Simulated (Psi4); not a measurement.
# Single-point calculation of BN₂H₅ (charge −1)

System: BN₂H₅, charge −1, multiplicity 2.
Method: wB97X-V/6-311+G**, UKS (Psi4 1.11).

The geometry is that of the parent species in another charge or spin state. The geometry comes from this level: PBE0-D4/def2-TZVP.

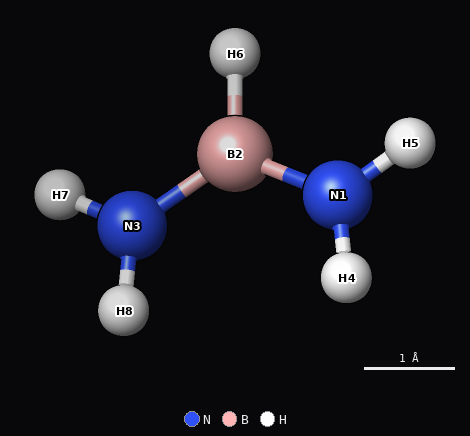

Fig. 1: The structure as given in the input (ball-and-stick view, seen at a tilt; atoms are numbered from 1 in the order of the input). Bond lengths as drawn: B–H 1.20 Å, B–N 1.41 Å and H–N 1.00 Å.

**The input (job.py)**
```python
import psi4

psi4.set_memory(1600000000)
psi4.set_num_threads(1)
psi4.set_output_file('bh5n2.out', False)

mol = psi4.geometry("""
-1 2
N     -0.971000     0.516500    -0.581100
B      0.194200     0.386600     0.200500
N      0.848200    -0.845200     0.401400
H     -1.426800    -0.244500    -1.053400
H     -1.423900     1.400900    -0.713700
H      0.649700     1.368600     0.718000
H      1.676700    -0.919800     0.960900
H      0.545000    -1.720300     0.011600
symmetry c1
""")

psi4.set_options({
    'reference': 'uks',
    'puream': True,
    'e_convergence': 1e-09,
    'd_convergence': 1e-08,
    'scf_type': 'pk',
    'dft_radial_points': 99,
    'dft_spherical_points': 590,
    'maxiter': 100,
})

result = psi4.energy('wb97x-v/6-311+G**', molecule=mol)
print(f'wb97x-v/6-311+G** energy: {result:.10f} Eh')
for k, v in sorted(psi4.core.scalar_variables().items()):
    print(f'{k:45s} {v:18.10f}')
```

Hardware: 1 thread of Intel Xeon (Granite Rapids), 12 GiB of memory available, shared host.

Command:
```bash
python job.py
```

**Output**
```
Psi4 1.11 release

   => Loading Basis Set <=

    Name: 6-311+G**
    Role: ORBITAL
    Keyword: BASIS

         ---------------------------------------------------------
                                   SCF
                              UKS Reference
                        1 Threads,   1525 MiB Core
         ---------------------------------------------------------

  ==> Geometry <==

    Molecular point group: c1
    Full point group: C1

    Geometry (in Angstrom), charge = -1, multiplicity = 2:

       Center              X                  Y                   Z               Mass
    ------------   -----------------  -----------------  -----------------  -----------------
         N           -0.980971530905     0.527000920670    -0.572333917466    14.003074004430
         B            0.184228469095     0.397100920670     0.209266082534    11.009305360000
         N            0.838228469095    -0.834699079330     0.410166082534    14.003074004430
         H           -1.436771530905    -0.233999079330    -1.044633917466     1.007825032230
         H           -1.433871530905     1.411400920670    -0.704933917466     1.007825032230
         H            0.639728469095     1.379100920670     0.726766082534     1.007825032230
         H            1.666728469095    -0.909299079330     0.969666082534     1.007825032230
         H            0.535028469095    -1.709799079330     0.020366082534     1.007825032230

  Running in c1 symmetry.

  Rotational constants: A =      1.77914  B =      0.30367  C =      0.25940 [cm^-1]
  Rotational constants: A =  53337.33851  B =   9103.90542  C =   7776.56009 [MHz]
  Nuclear repulsion =   68.852594815844668

  Charge       = -1
  Multiplicity = 2
  Electrons    = 25
  Nalpha       = 13
  Nbeta        = 12

  ==> Algorithm <==

  SCF Algorithm Type is PK.
  DIIS enabled.
  MOM disabled.
  Fractional occupation disabled.
  Guess Type is SAD.
  Energy threshold   = 1.00e-09
  Density threshold  = 1.00e-08
  Integral threshold = 1.00e-12

  ==> Primary Basis <==

  Basis Set: 6-311+G**
    Blend: 6-311+G**
    Number of shells: 50
    Number of basis functions: 96
    Number of Cartesian functions: 99
    Spherical Harmonics?: true
    Max angular momentum: 2

  ==> DFT Potential <==

   => LibXC <=

    Version 7.1.2

   => Composite Functional: WB97X-V <=

    wB97X-V Hyb-GGA Exchange-Correlation Functional

    Deriv               =              1
    GGA                 =           TRUE
    Meta                =          FALSE

    Exchange Hybrid     =           TRUE
    MP2 Hybrid          =          FALSE

   => Exchange-Correlation Functionals <=

    1.0000   wB97X-V range-separated functional

   => Exact (HF) Exchange <=

    0.8330            HF,LR [omega = 0.3000]
    0.1670               HF

   => LibXC Density Thresholds  <==

    XC_HYB_GGA_XC_WB97X_V:  1.00E-14

   => VV10 Non-Local Parameters <=

    VV10 B              =     6.0000E+00
    VV10 C              =     1.0000E-02

   => Molecular Quadrature <=

    Radial Scheme          =       TREUTLER
    Pruning Scheme         =           NONE
    Nuclear Scheme         =       TREUTLER

    Blocking Scheme        =         OCTREE
    BS radius alpha        =              1
    Pruning alpha          =              1
    Radial Points          =             99
    Spherical Points       =            590
    Total Points           =         447556
    Total Blocks           =           3180
    Max Points             =            256
    Max Functions          =             96
    Weights Tolerance      =       1.00E-15

  ==> Integral Setup <==

  Using in-core PK algorithm.
   Calculation information:
      Number of atoms:                   8
      Number of AO shells:              50
      Number of primitives:             87
      Number of atomic orbitals:        99
      Number of basis functions:        96

      Integral cutoff                 1.00e-12
      Number of threads:                 1

  Performing in-core PK
  Using 32524488 doubles for integral storage.
  We computed 778211 shell quartets total.
  Whereas there are 813450 unique shell quartets.

  Computing range-separated integrals for PK
  We computed 778211 wK shell quartets total.
  Whereas there are 813450 wK unique shell quartets.

  ==> DiskJK: Disk-Based J/K Matrices <==

    J tasked:                  Yes
    K tasked:                  Yes
    wK tasked:                 Yes
    Omega:               3.000E-01
    Memory [MiB]:              648
    Schwarz Cutoff:          1E-12

  Cached 33.3% of DFT collocation blocks in 0.346 [GiB].

  Minimum eigenvalue in the overlap matrix is 1.2165105054E-03.
  Reciprocal condition number of the overlap matrix is 1.5136459429E-04.
    Using symmetric orthogonalization.

  ==> Pre-Iterations <==

  SCF Guess: Superposition of Atomic Densities via on-the-fly atomic UHF (no occupation information).

   -------------------------
    Irrep   Nso     Nmo
   -------------------------
     A         96      96
   -------------------------
    Total      96      96
   -------------------------

  ==> Iterations <==

                        Total Energy        Delta E     RMS |[F,P]|

   @UKS iter SAD:  -136.57654803233072   -1.36577e+02   0.00000e+00
   @UKS iter   1:  -136.76437072777514   -1.87823e-01   1.10540e-02 DIIS/ADIIS
   @UKS iter   2:  -136.59540646910679    1.68964e-01   1.30991e-02 DIIS/ADIIS
   @UKS iter   3:  -137.38519824436611   -7.89792e-01   1.27447e-03 DIIS/ADIIS
   @UKS iter   4:  -137.39702890985174   -1.18307e-02   5.49225e-04 DIIS/ADIIS
   @UKS iter   5:  -137.39884105441882   -1.81214e-03   9.76606e-05 DIIS
   @UKS iter   6:  -137.39923192249202   -3.90868e-04   4.24587e-05 DIIS
   @UKS iter   7:  -137.39937258279201   -1.40660e-04   2.16698e-05 DIIS
   @UKS iter   8:  -137.39943416707925   -6.15843e-05   1.26999e-05 DIIS
   @UKS iter   9:  -137.39946647864238   -3.23116e-05   7.71144e-06 DIIS
   @UKS iter  10:  -137.39947918982273   -1.27112e-05   2.61200e-06 DIIS
   @UKS iter  11:  -137.39948013667885   -9.46856e-07   1.05194e-06 DIIS
   @UKS iter  12:  -137.39948016392177   -2.72429e-08   5.20569e-07 DIIS
   @UKS iter  13:  -137.39948016972539   -5.80363e-09   9.68756e-08 DIIS
   @UKS iter  14:  -137.39948016995208   -2.26692e-10   3.11590e-08 DIIS
   @UKS iter  15:  -137.39948016997488   -2.27942e-11   9.34451e-09 DIIS
  Energy and wave function converged.

  ==> Post-Iterations <==

   Electrons on quadrature grid:
      Nalpha   =   13.0000023806 ; deviation = 2.381e-06
      Nbeta    =   12.0000001076 ; deviation = 1.076e-07
      Ntotal   =   25.0000024881 ; deviation = 2.488e-06

   @Spin Contamination Metric:   3.109528416E-04
   @S^2 Expected:                7.500000000E-01
   @S^2 Observed:                7.503109528E-01
   @S   Expected:                5.000000000E-01
   @S   Observed:                5.000000000E-01

    Orbital Energies [Eh]
    ---------------------

    Alpha Occupied:

       1A    -14.227829     2A    -14.227814     3A     -6.678664
       4A     -0.844272     5A     -0.812880     6A     -0.490877
       7A     -0.473593     8A     -0.442753     9A     -0.381950
      10A     -0.298832    11A     -0.271639    12A     -0.191767
      13A      0.044976

    Alpha Virtual:

      14A      0.156912    15A      0.170269    16A      0.178432
      17A      0.268937    18A      0.280978    19A      0.294158
      20A      0.312332    21A      0.321695    22A      0.336726
      23A      0.342676    24A      0.365676    25A      0.376181
      26A      0.380364    27A      0.417479    28A      0.420202
      29A      0.456540    30A      0.479313    31A      0.588203
      32A      0.610707    33A      0.643982    34A      0.669589
      35A      0.706400    36A      0.766970    37A      0.794804
      38A      0.800295    39A      0.862118    40A      0.889849
      41A      0.910330    42A      1.011254    43A      1.060448
      44A      1.063840    45A      1.082634    46A      1.099308
      47A      1.125195    48A      1.181882    49A      1.208833
      50A      1.317054    51A      1.345692    52A      1.468172
      53A      1.471633    54A      1.475529    55A      1.609623
      56A      1.707746    57A      1.852211    58A      1.879423
      59A      1.894193    60A      1.952980    61A      1.970410
      62A      1.986412    63A      2.055357    64A      2.114878
      65A      2.210327    66A      2.280235    67A      2.346935
      68A      2.370830    69A      2.447116    70A      2.463306
      71A      2.642165    72A      2.645537    73A      2.757466
      74A      2.765455    75A      2.807678    76A      2.813072
      77A      2.840434    78A      2.903944    79A      2.998612
      80A      3.063846    81A      3.069811    82A      3.122912
      83A      3.146268    84A      3.336486    85A      3.338414
      86A      3.433294    87A      3.734478    88A      4.140149
      89A      4.148000    90A      4.859817    91A      5.064088
      92A      5.104476    93A      5.120161    94A     15.005464
      95A     35.887843    96A     35.926154

    Beta Occupied:

       1A    -14.227193     2A    -14.227178     3A     -6.678645
       4A     -0.842950     5A     -0.811319     6A     -0.489645
       7A     -0.472713     8A     -0.441456     9A     -0.381361
      10A     -0.297375    11A     -0.270949    12A     -0.191349

    Beta Virtual:

      13A      0.178402    14A      0.184491    15A      0.204743
      16A      0.211809    17A      0.286947    18A      0.299312
      19A      0.300898    20A      0.327589    21A      0.336411
      22A      0.345930    23A      0.355013    24A      0.373644
      25A      0.383677    26A      0.385600    27A      0.421526
      28A      0.424217    29A      0.460955    30A      0.487173
      31A      0.593595    32A      0.613516    33A      0.645016
      34A      0.676026    35A      0.708710    36A      0.769525
      37A      0.798357    38A      0.803615    39A      0.865637
      40A      0.891426    41A      0.911625    42A      1.013443
      43A      1.063075    44A      1.066824    45A      1.084336
      46A      1.100286    47A      1.125336    48A      1.182176
      49A      1.209854    50A      1.318191    51A      1.345859
      52A      1.468689    53A      1.472242    54A      1.474268
      55A      1.610403    56A      1.708258    57A      1.852429
      58A      1.879973    59A      1.894784    60A      1.953452
      61A      1.970993    62A      1.986874    63A      2.055880
      64A      2.115789    65A      2.210728    66A      2.281250
      67A      2.348013    68A      2.372602    69A      2.448051
      70A      2.465493    71A      2.642818    72A      2.646534
      73A      2.758173    74A      2.766352    75A      2.808390
      76A      2.814057    77A      2.840572    78A      2.905058
      79A      2.999371    80A      3.064263    81A      3.070436
      82A      3.123717    83A      3.147394    84A      3.337444
      85A      3.339342    86A      3.434669    87A      3.735474
      88A      4.140739    89A      4.148560    90A      4.860596
      91A      5.064974    92A      5.105293    93A      5.120909
      94A     15.005517    95A     35.888564    96A     35.926874

    Final Occupation by Irrep:
              A
    DOCC [    12 ]
    SOCC [     1 ]
    NA   [    13 ]
    NB   [    12 ]

  @UKS Final Energy:  -137.39948016997488

   => Energetics <=

    Nuclear Repulsion Energy =             68.8525948158446681
    One-Electron Energy =                -324.8786034445271866
    Two-Electron Energy =                 132.1457868289768101
    DFT Exchange-Correlation Energy =     -13.6177577657483351
    Empirical Dispersion Energy =           0.0000000000000000
    VV10 Nonlocal Energy =                  0.0984993954791536
    Total Energy =                       -137.3994801699748791

  UHF NO Occupations:
  HONO-2 :   11  A 1.9999654
  HONO-1 :   12  A 1.9999131
  HONO-0 :   13  A 1.0000000
  LUNO+0 :   14  A 0.0000869
  LUNO+1 :   15  A 0.0000346
  LUNO+2 :   16  A 0.0000160
  LUNO+3 :   17  A 0.0000055

Computation Completed

Properties will be evaluated at   0.000000,   0.000000,   0.000000 [a0]

Properties computed using the SCF density matrix

 Multipole Moments:

 ------------------------------------------------------------------------------------
     Multipole            Electronic (a.u.)      Nuclear  (a.u.)        Total (a.u.)
 ------------------------------------------------------------------------------------

 L = 1.  Multiply by 2.5417464519 to convert [e a0] to [Debye]
 Dipole X            :          0.9085642           -0.2026103            0.7059539
 Dipole Y            :          1.9588267           -0.4364850            1.5223417
 Dipole Z            :          1.0316829           -0.2298172            0.8018658
 Magnitude           :                                                    1.8598075

 ------------------------------------------------------------------------------------

	total time  =        214 seconds =       3.57 minutes
```

**Standard output**
```
wb97x-v/6-311+G** energy: -137.3994801700 Eh
CURRENT ENERGY                                   -137.3994801700
CURRENT REFERENCE ENERGY                         -137.3994801700
DD SOLVATION ENERGY                                 0.0000000000
DFT FUNCTIONAL TOTAL ENERGY                      -137.3994801700
DFT TOTAL ENERGY                                 -137.3994801700
DFT VV10 ENERGY                                     0.0984993955
DFT XC ENERGY                                     -13.6177577657
GRID ELECTRONS ALPHA                               13.0000023806
GRID ELECTRONS BETA                                12.0000001076
GRID ELECTRONS TOTAL                               25.0000024881
NUCLEAR REPULSION ENERGY                           68.8525948158
ONE-ELECTRON ENERGY                              -324.8786034445
PCM POLARIZATION ENERGY                             0.0000000000
PE ENERGY                                           0.0000000000
SCF ITERATION ENERGY                             -137.3994801700
SCF ITERATIONS                                     15.0000000000
SCF TOTAL ENERGY                                 -137.3994801700
TWO-ELECTRON ENERGY                               132.1457868290
XC GRID RADIAL POINTS                              99.0000000000
XC GRID SPHERICAL POINTS                          590.0000000000
XC GRID TOTAL POINTS                           447556.0000000000
```

**Summary**

- outcome: converged
- total energy: −137.399480 hartree
- basis functions: 96
- ⟨S²⟩: 0.750
- wall time: 3.6 min
- peak memory: 0.85 GiB

**Remarks**

Further notes kept with the run: unbound anion.
